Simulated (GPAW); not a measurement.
**A GW run on SnS2 (1T monolayer) in GPAW, with inputs changed**

What do changed inputs do to GW on SnS2 (1T monolayer)?

Main program and level: GPAW 26.7.0; LDA and many-body steps on it, plane waves.

## Step 1: Set-up

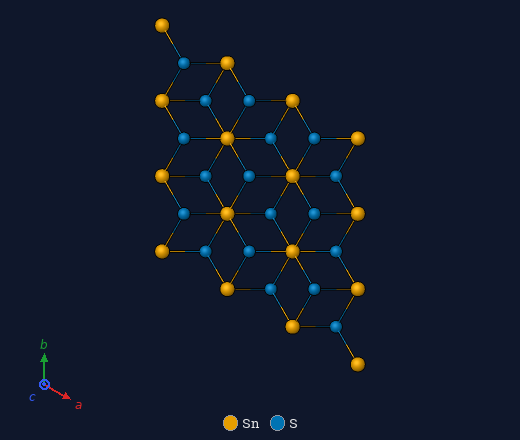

Start, viewed from above; tin orange, sulfur blue. 3×3×1 cells are drawn. Some periodic images of atoms are drawn too.

The cell holds 3 atoms: 1 Sn and 2 S. Cell: a = 3.613 Å, b = 3.613 Å, c = 13.900 Å, α = 90.0°, β = 90.0°, γ = 120.0°. Vacuum lies along c.

As a file:

```xyz
3
Lattice="3.6126 0.0000 0.0000 -1.8063 3.1286 0.0000 0.0000 0.0000 13.9000" Properties=species:S:1:pos:R:3
Sn    0.0000    0.0000    6.9500
S     0.0000    2.0857    8.4152
S     1.8063    1.0429    5.4848
```

The structure was relaxed with LDA. The runs that relaxed it are not among those shown.

## Step 2: Base

This step: GPAW 26.7.0; G0W0 on LDA, plane waves, PAW.

Now the one-shot GW correction: screening in the RPA, then the self-energy of the levels asked for.

File run.py:

```python
import json
import numpy as np
from gpaw.mpi import world
from gpaw.response.g0w0 import G0W0

gw = G0W0('full.gpw',
    filename='gw',
    kpts=[0, 1, 9],
    bands=(11, 15),
    ecut=24,
    nbands=41,
    truncation='2D',
    integrate_gamma='sphere',
    q0_correction=True,
    frequencies={'type': 'nonlinear', 'domega0': 0.15, 'omega2': 15.0},
    eta=0.1,
    nblocksmax=True)
gw.calculate()
res = {mode: {k: v for k, v in r.items() if k != 'sigma_eskwn'}
       for mode, r in gw.all_results.items()}

if world.rank == 0:
    with open('result.json', 'w') as f:
        json.dump(res, f, default=lambda x: x.tolist())
```

The run is started by

```
> mpirun -n 8 gpaw python run.py
```

Numbers of over 12 decimals in the logs are rounded to 6 here.

Output:

```text
Using integrator: PointIntegrator
NonLinearFrequencyDescriptor(from 0.000 to 42.251 eV, 131 points)
Nonperiodic BCs:  [False False  True]
Using integrator: PointIntegrator
NonLinearFrequencyDescriptor(from 0.000 to 42.251 eV, 131 points)
Nonperiodic BCs:  [False False  True]
Applying analytical 2D correction to W:
    Evaluating Gamma point contribution to W on a 17x17x1 grid
  ___  _ _ _
 |   || | | |
 | | || | | |
 |__ ||_____|
 |___|

BZ k-points: Symmetries present (total): 12

  [... matrices ...]
81 k-points: 9 x 9 x 1 Monkhorst-Pack grid
12 k-points in the irreducible part of the Brillouin zone
       k-points in crystal coordinates                weights
   0:     0.00000000    0.00000000    0.00000000          1/81
   1:     0.11111111    0.00000000    0.00000000          6/81
   2:     0.22222222   -0.11111111    0.00000000          6/81
   3:     0.22222222    0.00000000    0.00000000          6/81
   4:     0.33333333   -0.11111111    0.00000000         12/81
   5:     0.33333333    0.00000000    0.00000000          6/81
   6:     0.33333333    0.33333333    0.00000000          2/81
   7:     0.44444444   -0.22222222    0.00000000          6/81
   8:     0.44444444   -0.11111111    0.00000000         12/81
   9:     0.44444444    0.00000000    0.00000000          6/81
          ...
  11:     0.44444444    0.44444444    0.00000000          6/81

Distributing spins, k-points and bands (1 x 3 x 4) over 2 processes
Number of blocks: 4

Quasi particle states:
k-points (IBZ indices): [0, 1, 9]
Band range: (11, 15)
  [... matrices ...]
Computational parameters:
Plane wave cut-off: 24 eV
Number of bands: 41
Coulomb cutoff: 2D
Broadening: 0.1 eV

fxc modes: GW
Kernel: RPA
Using full-frequency real axis integration
Summing all q:

Calculating screened Coulomb potential
2D Coulomb truncation
NonLinearFrequencyDescriptor(from 0.000 to 42.251 eV, 131 points)
Removing empty qpoint cache files...

Calculating chi0 body with:
    Ground state adapter containing:
    Number of spins: 1
    Number of kpoints: 81
    Number of irreducible kpoints: 12
    Number of completely occupied states: 13
    Number of partially occupied states: 13
    Occupied states memory: 4.498901 M / cpu

    Linear response parametrization:
    q_c: [0.0, 0.0, 0.0]
    Number of frequency points: 131
    Planewave cutoff: 24.0
    Number of bands: 41
    Number of planewaves: 53
    Broadening (eta): 0.1
    comm.size: 8
    kncomm.size: 2
    blockcomm.size: 4

    Memory estimate of potentially large arrays:
        chi0_wGG: 1.403728 M / cpu
Integrating chi0 body.

Symmetries of q_c:
    Direct symmetries (Uq -> q): 12
    Indirect symmetries (TUq -> q): 0
In total 12 allowed symmetries.

  [... matrices ...]
12 groups of equivalent kpoints. 85.185185% reduction.

Integral kind: spectral function
Integrating chi0 head and wings.

Symmetries of q_c:
    Direct symmetries (Uq -> q): 12
    Indirect symmetries (TUq -> q): 0
In total 12 allowed symmetries.

  [... matrices ...]
12 groups of equivalent kpoints. 85.185185% reduction.

Integral kind: spectral function wings

Calculating chi0 body with:
    Ground state adapter containing:
    Number of spins: 1
    Number of kpoints: 81
    Number of irreducible kpoints: 12
    Number of completely occupied states: 13
    Number of partially occupied states: 13
[... the further q-points ...]

Results:
f:      Occupation numbers
eps:     KS-eigenvalues [eV]
vxc:     KS vxc [eV]
exx:     Exact exchange [eV]
sigma:   Self-energies [eV]
dsigma:  Self-energy derivatives
Z:       Renormalization factors
qp:      QP-energies [eV]

k-point 0 (0): (0.000, 0.000, 0.000)                GW
band       f     eps     vxc     exx   sigma  dsigma       Z      qp
                                                                   GW
  11   1.000  -2.130 -16.296 -18.396   2.263  -0.317   0.759  -2.007
  12   1.000  -2.130 -16.296 -18.396   2.263  -0.317   0.759  -2.007
  13   0.000   0.432 -15.553 -11.389  -1.796  -0.249   0.800   2.328
  14   0.000   1.672 -12.976  -8.246  -2.422  -0.240   0.806   3.533

k-point 1 (1): (0.111, 0.000, 0.000)                GW
band       f     eps     vxc     exx   sigma  dsigma       Z      qp
                                                                   GW
  11   1.000  -2.696 -15.614 -17.875   2.335  -0.332   0.751  -2.640
  12   1.000  -2.047 -16.245 -18.356   2.280  -0.319   0.758  -1.919
[...]
k-point 2 (9): (0.444, 0.000, 0.000)                GW
band       f     eps     vxc     exx   sigma  dsigma       Z      qp
                                                                   GW
[...]
12   1.000  -2.316 -15.967 -18.270   2.359  -0.327   0.753  -2.273
  13   0.000  -0.505 -14.571 -10.576  -1.694  -0.270   0.788   1.307
  14   0.000   2.611 -12.519  -7.669  -2.520  -0.260   0.793   4.460
```

The job ended after 38 s (8 MPI ranks of Arm Neoverse V2, shared host; peak memory 3.1 GiB).

Numbers from this step:

```
G0W0 gap on the points computed              : 3.226 eV
least direct G0W0 gap on the computed points : 3.581 eV
Z at the valence top                         : 0.7583
Z at the conduction bottom                   : 0.7876
starting gap on the mesh                     : 1.542 eV
k of the valence top                         : 0.1111, 0, 0
k of the conduction bottom                   : 0.4444, 0, 0
```

The gap on the mesh goes from 1.54 eV to 3.23 eV, a correction of +1.68 eV.

## Step 3: Response cutoff of 2 eV

Edit run.py of step 2 so:

```diff
@@ -9,4 +9,4 @@
     bands=(11, 15),
-    ecut=24,
-    nbands=41,
+    ecut=2,
+    nbands=33,
     truncation='2D',
```

The run is started by

```
> mpirun -n 8 gpaw python run.py
```

Output:

```text

--- the script ended with ---
AssertionError
```

It took 13 s on 8 MPI ranks; peak memory 1.6 GiB.

The run stopped with an error after 13 s.

The fault put into this input: response cutoff of 2 eV.

## Step 4: Side by side

Times are wall times on 8 MPI ranks of Arm Neoverse V2, shared host, good to a factor of about two.

| run | mesh | bands | screening cutoff (eV) | DFT gap (eV) | gap on the mesh (eV) | direct (eV) | time |
| --- | --- | --- | --- | --- | --- | --- | --- |
| base | 9×9×1 | 41 | 24 | 1.542 | 3.226 | 3.581 | 38 s |

## Step 5: What came out

```json
{"base": "3.226 eV", "known limits": "not at the basis limit; no spin-orbit coupling"}
```

Bands and cutoff are finite, so the gap is not at the basis limit. The miss can reach some tenths of an eV and take either sign; the mesh is an error of its own. These stock PAW sets were not made for GW. In the G0W0 run levels were corrected at 3 k points alone, so a gap called «on the mesh» is the least over those, and an edge elsewhere would be missed. A denser mesh or path gives a starting gap of 1.47 eV: the GW mesh misses a band edge, so its gaps are not the fundamental one. Mesh or cutoff lie under what a gap needs, so these runs test behaviour and cost; their gaps are not to be quoted. The many-body steps are scalar-relativistic: spin-orbit coupling is not in them.

[Paths, hosts, dates, memory and timing lines, banners, echoed tables and standing remarks are left out of the program output.]

[Logs are printed without paths, hosts, clocks, repeated set-up lines and the standing remarks that a program may print on its own settings, such as how far it seeks lower states.]

[Runs of the session that timed out or met a known fault of the program may be left out.]

[Hosts, paths, dates, database ids (printed as entryN), source tags and the programs' standing remarks are cut or masked in the printed files.]
